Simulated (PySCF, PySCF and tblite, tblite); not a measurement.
**C₅H₉NSe: a path driven as rotation about a bond, and NMR exchange**

Aim: the barrier and rate of rotation about a bond in C₅H₉NSe (`C=CC(=[Se])N(C)C`), and what it does to NMR lines.

Programs: PySCF 2.14.0 with density-fitted response routines of our own, and tblite 0.8.0. All values are computed, except where a source is named. Atoms count from 0 throughout.

## 1. The starting structure

16 atoms, charge 0, multiplicity 1; geometry from: force field or distance geometry start.

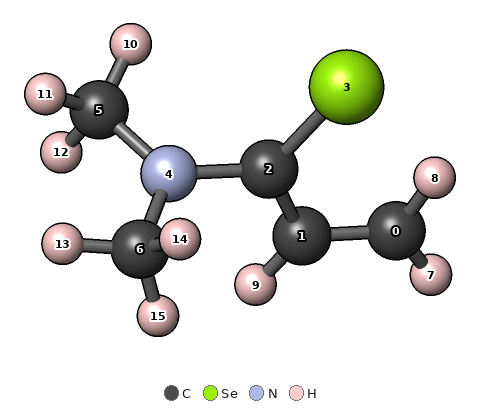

The starting geometry (carbon dark grey, selenium green, nitrogen light blue, hydrogen pink), atoms numbered.

## 2. GFN2-xTB relaxation, start minimum

Job settings and geometry (Å):

```
{"job": {"xc": "GFN2-xTB", "basis": "xTB", "kind": "relax"}, "charge": 0, "multiplicity": 1}
C      2.738200    -0.679600    -0.166000
C      1.480500    -0.392100    -0.554700
C      0.567900    -0.060900     0.557100
Se     1.094800    -0.022800     2.272700
N     -0.776200     0.242500     0.167400
C     -1.270100     1.597500    -0.024900
C     -1.644700    -0.918900    -0.059500
H      3.518700    -0.937000    -0.860200
H      2.910000    -0.622400     0.915300
H      1.162700    -0.414600    -1.574400
H     -0.654800     2.352700     0.480400
H     -2.320800     1.616200     0.351500
H     -1.341600     1.740000    -1.117400
H     -2.638400    -0.541000    -0.340400
H     -1.653200    -1.510600     0.861600
H     -1.180400    -1.440000    -0.919900
```

The run is started by

```bash
$ OMP_NUM_THREADS=1 python ens_run.py task.json out
```

This one command runs the whole study; its stages follow in the order run.

The log of the run:

```text
step      E/eV     max force
  0    -579.92520    2.186
  1    -580.09483    0.944
  2    -580.18975    0.842
  3    -580.25222    0.665
  4    -580.28882    0.453
  5    -580.31317    0.490
  6    -580.34331    0.546
  7    -580.36987    0.456
  8    -580.39262    0.364
  9    -580.41790    0.416
 10    -580.44801    0.502
 11    -580.47701    0.539
 12    -580.49965    0.328
 13    -580.51421    0.334
 14    -580.52794    0.320
 15    -580.54467    0.421
 16    -580.55906    0.331
 17    -580.57216    0.279
 18    -580.58836    0.329
 19    -580.60876    0.459
 20    -580.63651    0.639
 21    -580.67532    0.634
 22    -580.72414    0.563
 23    -580.77288    0.524
 24    -580.81253    0.496
 25    -580.84205    0.821
 26    -580.84949    0.658
 27    -580.88327    0.292
 28    -580.89633    0.242
 29    -580.91221    0.283
 30    -580.92630    0.372
 31    -580.95358    0.524
 32    -580.98135    0.487
 33    -581.01804    0.422
 34    -581.04419    0.412
 35    -581.07155    0.426
 36    -581.09579    0.455
 37    -581.11199    0.318
 38    -581.11858    0.415
 39    -581.13522    0.414
 40    -581.14944    0.259
 41    -581.17319    0.290
 42    -581.18710    0.327
 43    -581.19690    0.319
 44    -581.20807    0.193
 45    -581.21291    0.171
 46    -581.21574    0.158
 47    -581.21876    0.123
 48    -581.22117    0.147
 49    -581.22286    0.101
 50    -581.22416    0.096
 51    -581.22561    0.109
 52    -581.22756    0.143
 53    -581.22992    0.118
 54    -581.23214    0.112
 55    -581.23397    0.101
 56    -581.23552    0.104
 57    -581.23683    0.116
 58    -581.23766    0.065
 59    -581.23809    0.054
 60    -581.23837    0.043
 61    -581.23868    0.047
 62    -581.23898    0.049
 63    -581.23931    0.055
 64    -581.23964    0.056
 65    -581.24001    0.047
 66    -581.24042    0.052
 67    -581.24078    0.049
 68    -581.24100    0.037
 69    -581.24112    0.037
 70    -581.24123    0.038
 71    -581.24141    0.038
 72    -581.24170    0.037
 73    -581.24205    0.049
 74    -581.24242    0.061
 75    -581.24288    0.069
 76    -581.24352    0.073
 77    -581.24438    0.077
 78    -581.24534    0.078
 79    -581.24629    0.078
 80    -581.24717    0.082
 81    -581.24772    0.104
 82    -581.24873    0.059
 83    -581.24933    0.043
 84    -581.24977    0.046
 85    -581.25019    0.045
 86    -581.25068    0.045
 87    -581.25121    0.054
 88    -581.25158    0.046
 89    -581.25201    0.045
 90    -581.25226    0.034
 91    -581.25247    0.028
 92    -581.25256    0.025
 93    -581.25270    0.020
 94    -581.25277    0.022
 95    -581.25284    0.027
 96    -581.25291    0.032
 97    -581.25304    0.036
 98    -581.25325    0.039
 99    -581.25356    0.037
100    -581.25389    0.046
101    -581.25424    0.052
102    -581.25473    0.060
103    -581.25545    0.091
104    -581.25648    0.114
105    -581.25752    0.131
106    -581.25796    0.132
107    -581.25928    0.077
108    -581.25994    0.083
109    -581.26078    0.086
110    -581.26200    0.109
111    -581.26121    0.218
112    -581.26468    0.101
113    -581.26624    0.110
114    -581.26808    0.187
115    -581.27019    0.082
116    -581.27119    0.072
117    -581.27191    0.122
118    -581.27296    0.059
119    -581.27349    0.045
120    -581.27429    0.029
121    -581.27446    0.032
122    -581.27460    0.050
123    -581.27471    0.025
124    -581.27477    0.018
125    -581.27483    0.013
126    -581.27485    0.012
127    -581.27488    0.011
128    -581.27490    0.009
129    -581.27492    0.007
130    -581.27493    0.007
131    -581.27494    0.006
132    -581.27495    0.006
133    -581.27495    0.006
134    -581.27496    0.005
135    -581.27497    0.008
136    -581.27498    0.010
137    -581.27500    0.016
138    -581.27504    0.023
139    -581.27511    0.028
140    -581.27520    0.028
141    -581.27529    0.023
142    -581.27535    0.023
143    -581.27542    0.021
144    -581.27548    0.019
145    -581.27555    0.018
146    -581.27559    0.016
147    -581.27563    0.024
148    -581.27568    0.024
149    -581.27572    0.019
150    -581.27576    0.018
151    -581.27579    0.015
152    -581.27582    0.015
153    -581.27584    0.012
154    -581.27586    0.012
155    -581.27588    0.009
156    -581.27588    0.009
157    -581.27589    0.007
158    -581.27590    0.007
159    -581.27591    0.007
160    -581.27592    0.008
161    -581.27593    0.009
162    -581.27595    0.011
163    -581.27598    0.013
164    -581.27601    0.013
165    -581.27604    0.012
166    -581.27606    0.008
167    -581.27607    0.007
168    -581.27608    0.006
169    -581.27609    0.010
170    -581.27610    0.005
171    -581.27610    0.005
172    -581.27611    0.005
173    -581.27611    0.005
174    -581.27612    0.004
175    -581.27612    0.006
176    -581.27613    0.006
177    -581.27613    0.004
178    -581.27613    0.004
179    -581.27613    0.003
```

Wall time 0.89 s (1 thread of INTEL XEON PLATINUM 8581C at 2.10GHz, shared host).

The energy fell by 1.351 eV, and the atoms moved 0.93 Å (root mean square).

## 3. Relaxed scan, rotation

Job settings and geometry (Å):

```
{"job": {"xc": "GFN2-xTB", "basis": "xTB", "coordinate": [["t", [1, 2, 4, 5], 0.25], ["t", [1, 2, 4, 6], 0.25], ["t", [3, 2, 4, 5], 0.25], ["t", [3, 2, 4, 6], 0.25]], "kind": "drive"}, "charge": 0, "multiplicity": 1}
C      2.568745    -1.146875     0.212938
C      1.453087    -0.674919    -0.329892
C      0.645280     0.382493     0.265345
Se     1.442596     1.654402     1.281600
N     -0.664105     0.400570     0.001637
C     -1.509852     1.501579     0.389615
C     -1.348210    -0.716697    -0.610501
H      3.160661    -1.903242    -0.272206
H      2.919916    -0.783445     1.164452
H      1.114527    -1.051724    -1.287166
H     -0.919804     2.414825     0.449115
H     -1.961848     1.321294     1.368460
H     -2.296954     1.630126    -0.352599
H     -2.369300    -0.753946    -0.231928
H     -0.856760    -1.655716    -0.360967
H     -1.385578    -0.609783    -1.699312
```

The log of the run:

```text
point  coordinate     E/eV
  0    -66.100     -581.23120
  1    -51.800     -581.10778
  2    -37.200     -580.91548
  3    -21.700     -580.72135
  4     -5.700     -580.60256
  5     10.500     -580.62453
  6     26.300     -580.77410
  7     41.500     -580.97726
  8     56.000     -581.15229
  9     70.200     -581.25090
 10     84.500     -581.27066
 11     98.800     -581.20829
```

Run time: 3.2 s. Hardware: 1 thread of INTEL XEON PLATINUM 8581C at 2.10GHz, shared host.

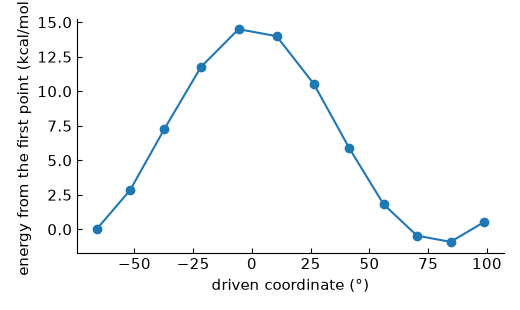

Energy along the scan.

## 4. Nudged elastic band, leg 1

The job, as its differences from that of step 3:

```diff
@@ -1,2 +1,2 @@
-{"job": {"xc": "GFN2-xTB", "basis": "xTB", "coordinate": [["t", [1, 2, 4, 5], 0.25], ["t", [1, 2, 4, 6], 0.25], ["t", [3, 2, 4, 5], 0.25], ["t", [3, 2, 4, 6], 0.25]], "kind": "drive"}, "charge": 0, "multiplicity": 1}
+{"job": {"xc": "GFN2-xTB", "basis": "xTB", "kind": "neb"}, "charge": 0, "multiplicity": 1}
 C      2.568745    -1.146875     0.212938
```

The log of the run:

```text
image   E - E0 / eV
  0       0.0000
  1       0.1481
  2       0.5175
  3       0.6806
  4       0.3546
  5       0.0659
  6       0.0000
```

Wall time 1.4 s (1 thread of INTEL XEON PLATINUM 8581C at 2.10GHz, shared host); peak memory 0.2 GiB.

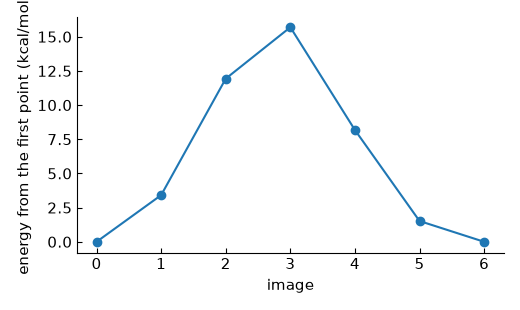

Energy along the band.

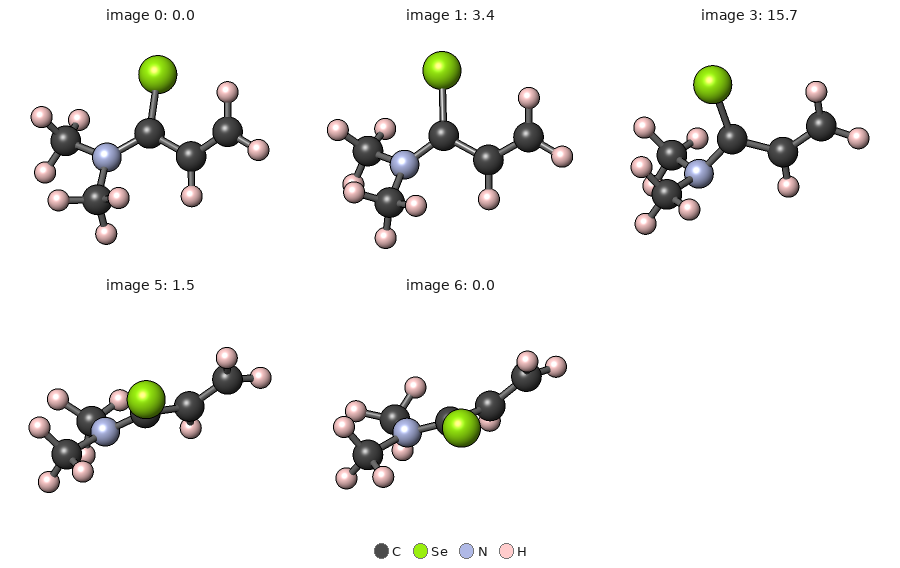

Images along the band, with energies in kcal/mol.

## 5. Saddle search, leg 1

Job settings and geometry (Å):

```
{"job": {"xc": "GFN2-xTB", "basis": "xTB", "kind": "saddle"}, "charge": 0, "multiplicity": 1}
C      2.826483    -0.722494     0.142056
C      1.633442    -0.389479    -0.356689
C      0.446465    -0.139363     0.417452
Se     0.397263    -0.241160     2.210391
N     -0.688450     0.165148    -0.365818
C     -1.126791     1.540572    -0.214284
C     -1.770528    -0.778969    -0.167184
H      3.670566    -0.923403    -0.494176
H      2.981841    -0.805529     1.205607
H      1.485350    -0.316572    -1.426691
H     -0.271541     2.206409    -0.321910
H     -1.593913     1.723443     0.764447
H     -1.850424     1.761565    -0.998068
H     -2.192230    -0.739290     0.847042
H     -1.391719    -1.783384    -0.354347
H     -2.555813    -0.557496    -0.887830
```

The log of the run:

```text
step      E/eV     max force
  0    -580.59553   0.0392
  1    -580.59504   0.1053
  2    -580.59544   0.0362
  3    -580.59507   0.0406
  4    -580.59470   0.0145
  5    -580.59472   0.0057
  6    -580.59472   0.0000
lowest wavenumbers (cm-1): -122.0 79.6 178.4 192.0 200.2 220.4
```

Run time: 2.7 s. Hardware: 1 thread of INTEL XEON PLATINUM 8581C at 2.10GHz, shared host; peak memory 0.2 GiB.

Point group Cs; 1 imaginary mode, 122i cm⁻¹, carried by C6, C5, C1. Steps downhill from it reached both ends.

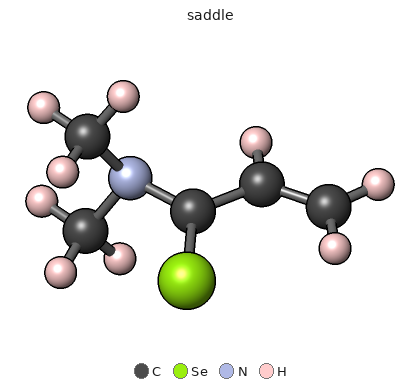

The saddle point.

## 6. Saddle search, other pyramid

Job settings and geometry (Å):

```
{"job": {"xc": "GFN2-xTB", "basis": "xTB", "kind": "saddle"}, "charge": 0, "multiplicity": 1}
C      2.818966    -0.742767     0.155711
C      1.627637    -0.424777    -0.357388
C      0.447030    -0.121272     0.405901
Se     0.403602    -0.126265     2.201870
N     -0.684074     0.183428    -0.385951
C     -1.101450    -0.943877    -1.198702
C     -0.489273     1.383927    -1.177429
H      3.666135    -0.959834    -0.470733
H      2.971383    -0.792593     1.221765
H      1.484960    -0.377458    -1.429419
H     -1.270857    -1.802665    -0.549818
H     -0.352848    -1.214188    -1.957468
H     -2.034657    -0.685585    -1.696439
H      0.298868     1.263957    -1.934818
H     -0.217240     2.203726    -0.513203
H     -1.426574     1.626648    -1.675309
```

The log of the run:

```text
step      E/eV     max force
  0    -580.42516   0.7313
  1    -580.51061   0.1859
  2    -580.52766   0.0860
  3    -580.52909   0.0683
  4    -580.52946   0.0095
  5    -580.52951   0.0344
  6    -580.52952   0.0014
lowest wavenumbers (cm-1): -114.5 80.7 183.4 188.5 201.1 211.2
```

Wall time 3 s (1 thread of INTEL XEON PLATINUM 8581C at 2.10GHz, shared host); peak memory 0.2 GiB.

Point group Cs; 1 imaginary mode, 114i cm⁻¹, carried by C5, C6, C1. It was not shown to link both ends.

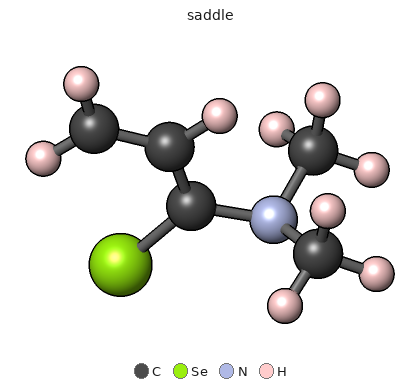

The saddle point.

(Part 1 of 2 ends here.)

Hardware used for the timed runs behind this: one thread of Intel Xeon Platinum 8581C. The machines were shared with other jobs.
